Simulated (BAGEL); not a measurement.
# UHF/3-21G (density fitting with qzvpp-jkfit) run of C4H2N (SMILES N#CC1=[C]C1)

What is the vertical electron affinity of C4H2N at UHF/3-21G (density fitting with qzvpp-jkfit)? 

The calculation is run with BAGEL 1.2.2.

2 further runs of the same task are left out: 2 set aside as unsound or not needed. Runs told in other sessions of the task aren't counted.

## (1) The molecule

The species is C4H2N (7 atoms), meant as a doublet with charge 0. As SMILES, `N#CC1=[C]C1`. The shape is that of a GFN2-xTB optimisation.

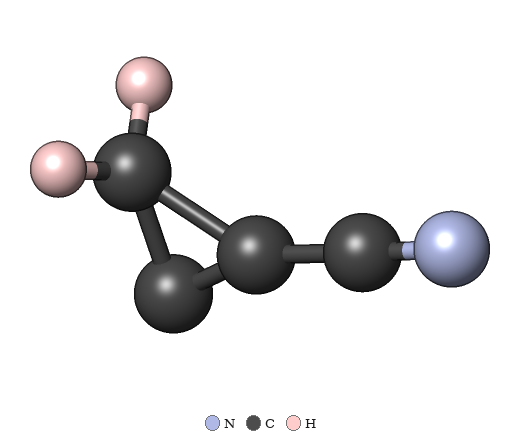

The structure, seen from a chosen angle (nitrogen light blue, carbon dark grey, hydrogen pink).

## (2) The energy at UHF/3-21G (density fitting with qzvpp-jkfit)

File input.json:

```json
{ "bagel" : [

{
  "title" : "molecule",
  "basis" : "3-21g",
  "df_basis" : "qzvpp-jkfit",
  "angstrom" : true,
  "geometry" : [
    { "atom" : "N", "xyz" : [    0.548240,   -2.605450,    0.767450 ] },
    { "atom" : "C", "xyz" : [    0.136120,   -1.544100,    0.589820 ] },
    { "atom" : "C", "xyz" : [   -0.334690,   -0.284000,    0.366320 ] },
    { "atom" : "C", "xyz" : [   -1.093560,    0.766600,    0.443280 ] },
    { "atom" : "C", "xyz" : [    0.016310,    1.035200,   -0.472800 ] },
    { "atom" : "H", "xyz" : [    0.864240,    1.626360,   -0.149460 ] },
    { "atom" : "H", "xyz" : [   -0.136660,    1.005390,   -1.544600 ] }
  ]
},
{
  "title" : "uhf",
  "nopen" : 1
},
{
  "title" : "print",
  "file" : "orbitals.molden",
  "orbitals" : true
}

]}
```

Launch:

```bash
BAGEL_NUM_THREADS=1 BAGEL input.json > input.out
```

The program printed:

```text
* using 1 threads per process

  ===============================================================
  ===============================================================

  *** Geometry ***

  { "atom" : "N", "xyz" : [      1.036023,     -4.923587,      1.450270 ] },
  { "atom" : "C", "xyz" : [      0.257230,     -2.917926,      1.114598 ] },
  { "atom" : "C", "xyz" : [     -0.632472,     -0.536682,      0.692244 ] },
  { "atom" : "C", "xyz" : [     -2.066529,      1.448664,      0.837678 ] },
  { "atom" : "C", "xyz" : [      0.030821,      1.956244,     -0.893463 ] },
  { "atom" : "H", "xyz" : [      1.633177,      3.073375,     -0.282438 ] },
  { "atom" : "H", "xyz" : [     -0.258250,      1.899912,     -2.918871 ] },

  Number of auxiliary basis functions:      413

  Since a DF basis is specified, we compute 2- and 3-index integrals:
    o Being stored without compression. Storage requirement is 0.008 GB

  Number of basis functions:       49
  Number of electrons      :       33

    * METHOD: MOLECULE                             0.12

  *** Open-shell HF ***

  === Nuclear Repulsion ===
   122.7537661258

      * DIIS with orbital gradients will be used.

  === UHF iteration (3-21g) ===
      0       -205.56600640          0.04896979           0.04
      1       -205.62901219          0.04612752           0.05
      2       -205.63782639          0.04604203           0.04
      3       -205.72226543          0.00299662           0.04
      4       -205.72433388          0.00182357           0.04
      5       -205.72533462          0.00112288           0.04
      6       -205.72664854          0.00065043           0.04
      7       -205.72757075          0.00044174           0.04
      8       -205.72873453          0.00032942           0.05
      9       -205.72953663          0.00029912           0.04
     10       -205.73113701          0.00024175           0.05
     11       -205.73235230          0.00023635           0.04
     12       -205.73246386          0.00023736           0.05
     13       -205.73243753          0.00023893           0.04
     14       -205.73280907          0.00021785           0.04
     15       -205.73397542          0.00020406           0.04
     16       -205.73473964          0.00015568           0.04
     17       -205.73520765          0.00013161           0.05
     18       -205.73549389          0.00008967           0.04
     19       -205.73571111          0.00007126           0.04
     20       -205.73581725          0.00004121           0.04
     21       -205.73590557          0.00003116           0.04
     22       -205.73593139          0.00002662           0.04
     23       -205.73597220          0.00002235           0.04
     24       -205.73599276          0.00001594           0.04
     25       -205.73599745          0.00001226           0.04
     26       -205.73600010          0.00001029           0.05
[... 5 lines of this table left out ...]
     32       -205.73600438          0.00000158           0.04
     33       -205.73600450          0.00000107           0.04
     34       -205.73600454          0.00000064           0.04
     35       -205.73600454          0.00000041           0.04
     36       -205.73600454          0.00000027           0.04
     37       -205.73600454          0.00000016           0.04
     38       -205.73600454          0.00000012           0.05
     39       -205.73600454          0.00000009           0.04
     40       -205.73600454          0.00000007           0.04
     41       -205.73600454          0.00000004           0.05
     42       -205.73600454          0.00000002           0.04
     43       -205.73600454          0.00000001           0.04
     44       -205.73600454          0.00000001           0.04
    * SCF iteration converged.

    * S^2 (UHF) is 1.2748

    * Permanent dipole moment:
           (    0.162962,    -1.160800,     0.400294) a.u.

    * METHOD: UHF                                  2.08

    * METHOD: PRINT                                0.01

  ===============================================================
```

Run time: 2.3 s. Hardware: 1 thread of Arm Neoverse V1, shared host.

## (3) The singlet anion, same level

Edit input.json of step 2 so:

```diff
@@ -17,11 +17,4 @@
 },
-{
-  "title" : "uhf",
-  "nopen" : 1
-},
-{
-  "title" : "print",
-  "file" : "orbitals.molden",
-  "orbitals" : true
-}
+{ "title" : "hf", "charge" : -1 },
+{ "title" : "print", "file" : "orbitals.molden", "orbitals" : true }
```

Launch:

```bash
BAGEL_NUM_THREADS=1 BAGEL input.json > input.out
```

The program printed:

```text
* using 1 threads per process

  ===============================================================
  ===============================================================

  *** Geometry ***

  { "atom" : "N", "xyz" : [      1.036023,     -4.923587,      1.450270 ] },
  { "atom" : "C", "xyz" : [      0.257230,     -2.917926,      1.114598 ] },
  { "atom" : "C", "xyz" : [     -0.632472,     -0.536682,      0.692244 ] },
  { "atom" : "C", "xyz" : [     -2.066529,      1.448664,      0.837678 ] },
  { "atom" : "C", "xyz" : [      0.030821,      1.956244,     -0.893463 ] },
  { "atom" : "H", "xyz" : [      1.633177,      3.073375,     -0.282438 ] },
  { "atom" : "H", "xyz" : [     -0.258250,      1.899912,     -2.918871 ] },

  Number of auxiliary basis functions:      413

  Since a DF basis is specified, we compute 2- and 3-index integrals:
    o Being stored without compression. Storage requirement is 0.008 GB

  Number of basis functions:       49
  Number of electrons      :       33

    * METHOD: MOLECULE                             0.12

  *** RHF ***

  === Nuclear Repulsion ===
   122.7537661258

      * DIIS with orbital gradients will be used.

  === RHF iteration (3-21g) ===
      0       -205.60743477          0.02446408           0.02
      1       -205.68930554          0.01886291           0.02
      2       -205.74471163          0.00336973           0.02
      3       -205.74836877          0.00108972           0.02
      4       -205.74885276          0.00031621           0.02
      5       -205.74894264          0.00016096           0.02
      6       -205.74896968          0.00008203           0.02
      7       -205.74897713          0.00003558           0.02
      8       -205.74897845          0.00001602           0.02
      9       -205.74897858          0.00000824           0.02
     10       -205.74897861          0.00000356           0.02
     11       -205.74897861          0.00000157           0.02
     12       -205.74897861          0.00000039           0.02
     13       -205.74897861          0.00000018           0.02
     14       -205.74897861          0.00000010           0.02
     15       -205.74897861          0.00000006           0.02
     16       -205.74897861          0.00000003           0.02
     17       -205.74897861          0.00000001           0.02
     18       -205.74897861          0.00000001           0.02
    * SCF iteration converged.

    * Permanent dipole moment:
           (   -0.725710,    -0.042856,     0.540169) a.u.

    * METHOD: HF                                   0.50

    * METHOD: PRINT                                0.01

  ===============================================================
```

Wall time 0.74 s (1 thread of Arm Neoverse V1, shared host).

## (4) What came out

At UHF/3-21G (density fitting with qzvpp-jkfit):

| quantity | value |
| --- | --- |
| doublet C4H2N: total energy | -205.73600 Eh |
| doublet C4H2N: dipole moment | 3.15 D |
| doublet C4H2N: ⟨S²⟩ | 1.275 |
| singlet anion: total energy | -205.74898 Eh |
| singlet anion: HOMO energy | -2.15 eV |
| singlet anion: LUMO energy | 9.29 eV |
| singlet anion: HOMO–LUMO gap (to an unbound level, set by the basis) | 11.44 eV |
| vertical electron affinity (to the singlet anion) | 0.353 eV |

**Reading.** At fixed nuclei the extra electron is bound by 0.35 eV (8.1 kcal/mol). The basis has no diffuse functions, so the error can be as large as this value. ⟨S²⟩ (doublet C4H2N) is 1.27 where a pure doublet has 0.75: the reference is spin-contaminated.
